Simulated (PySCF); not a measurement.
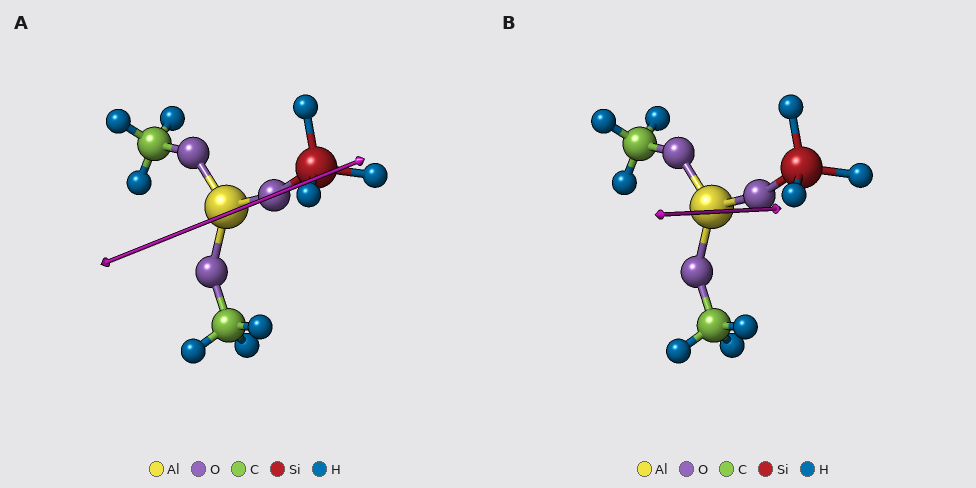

The double arrows show the directions of two transition dipoles from the ground state (lengths mean nothing). The geometry was computed by an optimisation with PBE0-D3(BJ)/def2-SVP. No frequency run is at hand to confirm it as a minimum. Level of theory: TDDFT CAM-B3LYP/def2-SVPD, vertical, gas phase, core orbitals frozen in the response (PySCF 2.14.0).

> One belongs to singlet state 11 and one to singlet state 12. Which is which?

A: state 12, 8.30 eV (149 nm), oscillator strength 0.087, mainly HOMO−1 → LUMO+3 (weight 0.66).
B: state 11, 8.21 eV (151 nm), oscillator strength 0.044, of mixed character, with the largest part HOMO → LUMO+4 (weight 0.28).

The TDDFT CAM-B3LYP/def2-SVPD run behind this (16 atoms in its input) took 60 s of wall time on one thread of AMD EPYC 7R43, with a peak memory of 1.1 GiB. The host was shared, so the time is rough.
